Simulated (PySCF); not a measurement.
# C2H3BO2: NMR shifts at several levels of theory, part 2 of 2

PySCF 2.14.0. Atoms count from 0. The steps go on from the part before.

### 9 Shielding tensors: KT2/pcSseg-2

What the job is given:

```
{"job": {"kind": "nmr", "xc": "KT2", "basis": "pcSseg-2", "pop": false}, "charge": 0, "multiplicity": 1}
C      2.284093     0.281482    -0.043173
C      1.078243     0.132581    -0.021032
B     -0.451040    -0.058859     0.004148
O     -0.980667    -0.782972     1.028277
O     -1.170719     0.507884    -1.002927
H      3.350814     0.415425    -0.064897
H     -1.936324    -0.886454     1.002978
H     -2.121391     0.371369    -0.954027
```

Level: GIAO KT2/pcSseg-2 NMR shielding, non-relativistic, gas phase.

The log of the run:

```text
coarse grid: 7296 points
cycle   1  E = -257.2421698782  dE =  7.138e-01  |g| = 1.129e+00  |ddm| = 3.175e+00
cycle   2  E = -256.6106561313  dE =  6.315e-01  |g| = 2.058e+00  |ddm| = 1.853e+00
cycle   3  E = -257.4470298151  dE = -8.364e-01  |g| = 3.442e-01  |ddm| = 1.346e+00
cycle   4  E = -257.4691531287  dE = -2.212e-02  |g| = 2.199e-01  |ddm| = 3.626e-01
cycle   5  E = -257.4809865530  dE = -1.183e-02  |g| = 6.056e-02  |ddm| = 1.521e-01
cycle   6  E = -257.4819281428  dE = -9.416e-04  |g| = 7.771e-03  |ddm| = 5.730e-02
cycle   7  E = -257.4819430267  dE = -1.488e-05  |g| = 2.581e-03  |ddm| = 8.237e-03
cycle   8  E = -257.4819445451  dE = -1.518e-06  |g| = 5.347e-04  |ddm| = 2.788e-03
final grid: 72160 points
cycle   9  E = -257.5006057242  dE = -3.498e-04  |g| = 6.957e-03  |ddm| = 4.317e-01
cycle  10  E = -257.5005930672  dE =  1.266e-05  |g| = 9.297e-03  |ddm| = 1.609e-02
cycle  11  E = -257.5006105916  dE = -1.752e-05  |g| = 4.663e-03  |ddm| = 1.010e-02
cycle  12  E = -257.5006159368  dE = -5.345e-06  |g| = 1.409e-03  |ddm| = 3.577e-03
cycle  13  E = -257.5006164111  dE = -4.743e-07  |g| = 4.828e-04  |ddm| = 1.113e-03
cycle  14  E = -257.5006164531  dE = -4.201e-08  |g| = 8.892e-05  |ddm| = 3.068e-04
cycle  15  E = -257.5006164550  dE = -1.819e-09  |g| = 2.274e-05  |ddm| = 1.378e-04
cycle  16  E = -257.5006164550  dE = -7.975e-11  |g| = 1.241e-05  |ddm| = 2.190e-05
converged SCF energy = -257.5006164550

GIAO shielding tensors (ppm)
atom      isotropic    diamagn.    paramagn.     s11        s22        s33       span
  0 C       97.032     265.136    -168.104     15.938     25.966    249.192    233.254
  1 C      103.304     264.135    -160.831      8.424     14.658    286.830    278.406
  2 B       82.578     193.679    -111.101     68.933     87.186     91.616     22.683
  3 O      196.921     381.302    -184.381    100.455    239.311    250.997    150.542
  4 O      196.719     381.319    -184.600    100.285    239.188    250.684    150.400
  5 H       29.074      31.541      -2.467     24.183     24.404     38.634     14.450
  6 H       28.409      31.440      -3.032     23.454     24.384     37.388     13.934
  7 H       28.403      31.437      -3.034     23.451     24.361     37.395     13.944
```

Run time: 23 s. Hardware: 1 thread of Arm Neoverse V1, shared host; peak memory 0.69 GiB.

This run: δ C0 85.2, C1 79.0, B2 15.7, O3 127.5, H6 2.77, H5 2.10 ppm (means over like atoms).

### 10 NMR shieldings: KT3/pcSseg-2

The job, as its differences from that of step 9:

```diff
@@ -1,2 +1,2 @@
-{"job": {"kind": "nmr", "xc": "KT2", "basis": "pcSseg-2", "pop": false}, "charge": 0, "multiplicity": 1}
+{"job": {"kind": "nmr", "xc": "KT3", "basis": "pcSseg-2", "pop": false}, "charge": 0, "multiplicity": 1}
 C      2.284093     0.281482    -0.043173
```

With the program's defaults for keys left out, this is: GIAO KT3/pcSseg-2 NMR shielding, non-relativistic, gas phase.

The log of the run:

```text
coarse grid: 7296 points
cycle   1  E = -256.9092315209  dE =  7.037e-01  |g| = 1.127e+00  |ddm| = 2.908e+00
cycle   2  E = -256.2724676301  dE =  6.368e-01  |g| = 2.050e+00  |ddm| = 1.814e+00
cycle   3  E = -257.1145588017  dE = -8.421e-01  |g| = 3.485e-01  |ddm| = 1.368e+00
cycle   4  E = -257.1360756403  dE = -2.152e-02  |g| = 2.301e-01  |ddm| = 3.545e-01
cycle   5  E = -257.1489010411  dE = -1.283e-02  |g| = 6.162e-02  |ddm| = 1.544e-01
cycle   6  E = -257.1498887778  dE = -9.877e-04  |g| = 7.655e-03  |ddm| = 5.394e-02
cycle   7  E = -257.1499042002  dE = -1.542e-05  |g| = 2.364e-03  |ddm| = 8.233e-03
cycle   8  E = -257.1499054627  dE = -1.262e-06  |g| = 5.564e-04  |ddm| = 2.586e-03
final grid: 72160 points
cycle   9  E = -257.1648586635  dE = -3.221e-04  |g| = 9.176e-03  |ddm| = 3.493e-01
cycle  10  E = -257.1648253944  dE =  3.327e-05  |g| = 1.628e-02  |ddm| = 1.126e-02
cycle  11  E = -257.1648723018  dE = -4.691e-05  |g| = 2.210e-03  |ddm| = 7.466e-03
cycle  12  E = -257.1648722617  dE =  4.002e-08  |g| = 2.204e-03  |ddm| = 2.798e-03
cycle  13  E = -257.1648735430  dE = -1.281e-06  |g| = 3.162e-04  |ddm| = 1.448e-03
cycle  14  E = -257.1648735682  dE = -2.522e-08  |g| = 6.946e-05  |ddm| = 3.069e-04
cycle  15  E = -257.1648735694  dE = -1.236e-09  |g| = 2.324e-05  |ddm| = 9.839e-05
cycle  16  E = -257.1648735695  dE = -7.014e-11  |g| = 1.255e-05  |ddm| = 1.681e-05
converged SCF energy = -257.1648735695

GIAO shielding tensors (ppm)
atom      isotropic    diamagn.    paramagn.     s11        s22        s33       span
  0 C       98.528     268.025    -169.497     17.714     27.928    249.942    232.228
  1 C      103.970     267.428    -163.458      9.185     15.803    286.922    277.738
  2 B       82.882     193.515    -110.634     69.393     87.473     91.780     22.387
  3 O      201.611     383.442    -181.831    108.376    241.582    254.875    146.500
  4 O      201.409     383.455    -182.046    108.195    241.456    254.577    146.382
  5 H       29.294      31.125      -1.831     24.426     24.646     38.810     14.384
  6 H       28.602      31.587      -2.985     23.591     24.640     37.574     13.982
  7 H       28.596      31.582      -2.987     23.589     24.618     37.580     13.991
```

Run time: 23 s. Hardware: 1 thread of Arm Neoverse V1, shared host; peak memory 0.69 GiB.

In short: δ C0 82.8, C1 77.3, B2 15.8, O3 122.3, H6 2.76, H5 2.06 ppm (means over like atoms).

### 11 Shielding tensors: B97-D/pcSseg-2

The job, as its differences from that of step 10:

```diff
@@ -1,2 +1,2 @@
-{"job": {"kind": "nmr", "xc": "KT3", "basis": "pcSseg-2", "pop": false}, "charge": 0, "multiplicity": 1}
+{"job": {"kind": "nmr", "xc": "B97-D", "basis": "pcSseg-2", "pop": false}, "charge": 0, "multiplicity": 1}
 C      2.284093     0.281482    -0.043173
```

Method: GIAO B97-D/pcSseg-2 NMR shielding, non-relativistic, gas phase.

The log of the run:

```text
coarse grid: 7296 points
cycle   1  E = -253.0621162965  dE =  6.838e-01  |g| = 1.132e+00  |ddm| = 2.170e+00
cycle   2  E = -252.4375994271  dE =  6.245e-01  |g| = 2.072e+00  |ddm| = 1.762e+00
cycle   3  E = -253.2649710175  dE = -8.274e-01  |g| = 3.485e-01  |ddm| = 1.312e+00
cycle   4  E = -253.2874239623  dE = -2.245e-02  |g| = 2.176e-01  |ddm| = 3.578e-01
cycle   5  E = -253.2985952572  dE = -1.117e-02  |g| = 6.093e-02  |ddm| = 1.450e-01
cycle   6  E = -253.2995349614  dE = -9.397e-04  |g| = 7.503e-03  |ddm| = 5.586e-02
cycle   7  E = -253.2995487593  dE = -1.380e-05  |g| = 2.508e-03  |ddm| = 7.664e-03
cycle   8  E = -253.2995501760  dE = -1.417e-06  |g| = 5.337e-04  |ddm| = 2.556e-03
final grid: 72160 points
cycle   9  E = -253.3011017212  dE = -1.344e-04  |g| = 6.890e-03  |ddm| = 1.347e-01
cycle  10  E = -253.3010743549  dE =  2.737e-05  |g| = 1.278e-02  |ddm| = 1.164e-02
cycle  11  E = -253.3011062664  dE = -3.191e-05  |g| = 4.315e-03  |ddm| = 8.937e-03
cycle  12  E = -253.3011108664  dE = -4.600e-06  |g| = 1.090e-03  |ddm| = 3.168e-03
cycle  13  E = -253.3011111064  dE = -2.401e-07  |g| = 3.157e-04  |ddm| = 6.590e-04
cycle  14  E = -253.3011111288  dE = -2.233e-08  |g| = 5.652e-05  |ddm| = 2.542e-04
cycle  15  E = -253.3011111292  dE = -4.355e-10  |g| = 3.990e-05  |ddm| = 6.797e-05
cycle  16  E = -253.3011111295  dE = -2.684e-10  |g| = 1.035e-05  |ddm| = 2.154e-05
converged SCF energy = -253.3011111295

GIAO shielding tensors (ppm)
atom      isotropic    diamagn.    paramagn.     s11        s22        s33       span
  0 C       92.069     263.868    -171.799      7.940     19.503    248.763    240.823
  1 C       95.952     263.474    -167.522     -2.831      4.714    285.973    288.804
  2 B       79.720     194.802    -115.082     66.780     82.618     89.761     22.980
  3 O      202.252     383.173    -180.921    108.050    245.348    253.358    145.308
  4 O      202.043     383.187    -181.144    107.858    245.211    253.061    145.203
  5 H       29.505      32.583      -3.078     24.775     24.967     38.773     13.998
  6 H       28.613      31.344      -2.731     23.566     24.702     37.569     14.003
  7 H       28.607      31.339      -2.732     23.565     24.681     37.576     14.011
```

It took 23 s on 1 thread of Arm Neoverse V1, shared host; peak memory 0.69 GiB.

In short: δ C0 87.0, C1 83.1, B2 16.6, O3 123.1, H6 2.79, H5 1.89 ppm (means over like atoms).

### 12 Shielding tensors: B3LYP/pcSseg-2

The job, as its differences from that of step 11:

```diff
@@ -1,2 +1,2 @@
-{"job": {"kind": "nmr", "xc": "B97-D", "basis": "pcSseg-2", "pop": false}, "charge": 0, "multiplicity": 1}
+{"job": {"kind": "nmr", "xc": "B3LYP", "basis": "pcSseg-2", "pop": false}, "charge": 0, "multiplicity": 1}
 C      2.284093     0.281482    -0.043173
```

Method: GIAO B3LYP/pcSseg-2 NMR shielding, non-relativistic, gas phase.

The log of the run:

```text
coarse grid: 7296 points
cycle   1  E = -253.2971057097  dE =  6.927e-01  |g| = 1.008e+00  |ddm| = 2.096e+00
cycle   2  E = -253.0373830871  dE =  2.597e-01  |g| = 1.548e+00  |ddm| = 1.453e+00
cycle   3  E = -253.4724625429  dE = -4.351e-01  |g| = 1.804e-01  |ddm| = 8.933e-01
cycle   4  E = -253.4780011145  dE = -5.539e-03  |g| = 1.089e-01  |ddm| = 2.148e-01
cycle   5  E = -253.4807256241  dE = -2.725e-03  |g| = 3.021e-02  |ddm| = 8.217e-02
cycle   6  E = -253.4809496046  dE = -2.240e-04  |g| = 3.171e-03  |ddm| = 2.869e-02
cycle   7  E = -253.4809518066  dE = -2.202e-06  |g| = 6.877e-04  |ddm| = 3.968e-03
final grid: 72160 points
cycle   8  E = -253.4806901716  dE = -7.239e-05  |g| = 4.225e-03  |ddm| = 3.176e-02
cycle   9  E = -253.4806885562  dE =  1.615e-06  |g| = 5.160e-03  |ddm| = 8.577e-03
cycle  10  E = -253.4806935063  dE = -4.950e-06  |g| = 8.114e-04  |ddm| = 4.125e-03
cycle  11  E = -253.4806935629  dE = -5.658e-08  |g| = 5.730e-04  |ddm| = 8.664e-04
cycle  12  E = -253.4806936344  dE = -7.146e-08  |g| = 2.078e-04  |ddm| = 4.655e-04
cycle  13  E = -253.4806936448  dE = -1.045e-08  |g| = 2.146e-05  |ddm| = 1.761e-04
cycle  14  E = -253.4806936449  dE = -1.025e-10  |g| = 2.972e-06  |ddm| = 1.219e-05
converged SCF energy = -253.4806936449

GIAO shielding tensors (ppm)
atom      isotropic    diamagn.    paramagn.     s11        s22        s33       span
  0 C       86.586     262.139    -175.554     -0.506     12.664    247.599    248.105
  1 C       91.869     263.791    -171.922    -11.473     -1.987    289.066    300.539
  2 B       77.331     192.648    -115.317     63.385     78.607     90.002     26.617
  3 O      202.562     382.713    -180.151    105.040    247.121    255.524    150.484
  4 O      202.347     382.727    -180.380    104.838    246.968    255.235    150.397
  5 H       29.443      32.543      -3.100     24.735     24.935     38.660     13.925
  6 H       28.558      31.357      -2.799     23.254     24.606     37.815     14.561
  7 H       28.553      31.354      -2.801     23.252     24.586     37.821     14.569
```

It took 16 s on 1 thread of Arm Neoverse V1, shared host; peak memory 0.94 GiB.

Key values: δ C0 92.6, C1 87.3, B2 19.1, O3 123.4, H6 2.83, H5 1.95 ppm (means over like atoms).

### 13 Side by side: NMR shifts

Shifts (ppm), means over like atoms, with basis size and wall time:

| run | C0 | C1 | H6 | H5 | B2 | O3 | functions | time |
| --- | --- | --- | --- | --- | --- | --- | --- | --- |
| HF/pcSseg-2 | 99.0 | 85.5 | 2.91 | 2.48 | 21.8 | 93.2 | 222 | 8.6 s |
| LDA/pcSseg-2 | 98.1 | 94.5 | 3.10 | 1.76 | 17.8 | 144.0 | 222 | 19 s |
| PBE/pcSseg-2 | 91.8 | 87.9 | 2.88 | 1.84 | 17.0 | 134.6 | 222 | 22 s |
| BLYP/pcSseg-2 | 88.9 | 85.9 | 2.81 | 1.85 | 17.4 | 132.2 | 222 | 22 s |
| BP86/pcSseg-2 | 91.5 | 87.4 | 2.85 | 1.86 | 16.9 | 132.1 | 222 | 22 s |
| OPBE/pcSseg-2 | 89.7 | 85.3 | 2.92 | 1.88 | 16.1 | 127.7 | 222 | 23 s |
| KT2/pcSseg-2 | 85.2 | 79.0 | 2.77 | 2.10 | 15.7 | 127.5 | 222 | 23 s |
| KT3/pcSseg-2 | 82.8 | 77.3 | 2.76 | 2.06 | 15.8 | 122.3 | 222 | 23 s |
| B97-D/pcSseg-2 | 87.0 | 83.1 | 2.79 | 1.89 | 16.6 | 123.1 | 222 | 23 s |
| B3LYP/pcSseg-2 | 92.6 | 87.3 | 2.83 | 1.95 | 19.1 | 123.4 | 222 | 16 s |

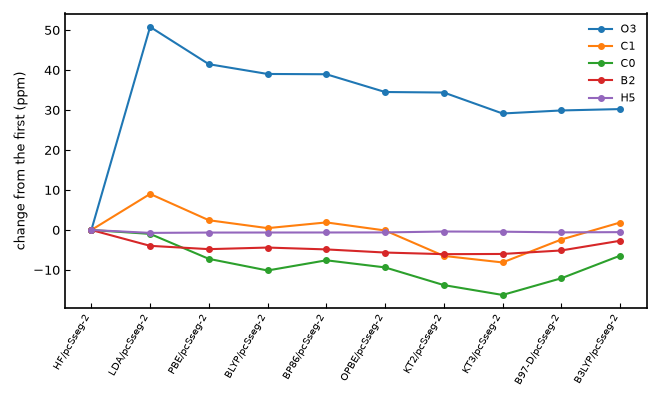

How five of the tabulated atoms move from run to run.

### 14 What came out

This closing draws on all 2 parts.

```
                                                             quantity                  value
                                                          point group                    C2v
                                 rotational constants (main isotopes)  10.24, 3.67, 2.70 GHz
                                 ¹³C shifts against TMS (HF/pcSseg-2)         99.0, 85.5 ppm
 ¹H shifts against TMS (HF/pcSseg-2, means over atoms taken as alike)         2.91, 2.48 ppm
                            ¹¹B shifts against BF3·OEt2 (HF/pcSseg-2)               21.8 ppm
¹⁷O shifts against H2O (HF/pcSseg-2, means over atoms taken as alike)               93.2 ppm
                                             range of the shift of O3      93.2 to 144.0 ppm
```

What this shows: Single values in the summary come from the first run of each kind that ended normally (HF/pcSseg-2), which need not be the best level. The optimisation took 7 steps and gained 0.102 eV; among the close pairs (by a distance rule), C0–H5 changed most, from 1.030 to 1.075 Å. No frequency check was run at this level, so the end point may be a saddle. At HF/pcSseg-2: The largest span, 298 ppm, is at C1, where the paramagnetic term is -158 ppm. Across the 10 runs the shift of O3 (with its like atoms) moves most, between 93.2 (HF/pcSseg-2) and 144.0 ppm (LDA/pcSseg-2).
